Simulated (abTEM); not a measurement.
# Atom columns of MgB₂ along [100]: a STEM simulation

MgB₂ (space group P6/mmm, No. 191), a = 3.086 Å and c = 3.521 Å. Multislice simulation (abTEM) with 100 keV electrons focused to a probe of 21 mrad half-angle, through 31 Å of crystal along [100], with the atoms at rest. The potential is that of free atoms plus the change by bonding from a PBE density from GPAW (a 700 eV cutoff and 15 × 15 × 11 k-points). The annular bright-field detector collects from 10 to 21 mrad. Columns that are equal by symmetry are averaged.

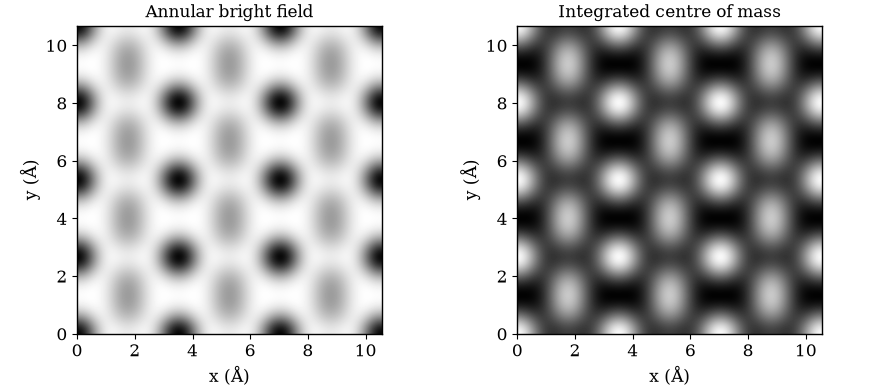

In the annular bright field atoms are dark: the Mg column lies about 21 % under the open gap and B about 7 %. The integrated centre-of-mass signal is built from the deflection of the beam and is bright on the atoms; here the Mg column is the brightest and B the faintest of the columns. Some neighbouring columns of the same kind lie only 0.89 Å apart and run together in the picture.

Run time: 8.8 s on 1 thread of Arm Neoverse N1, shared host (abTEM, STEM image, MgB2).
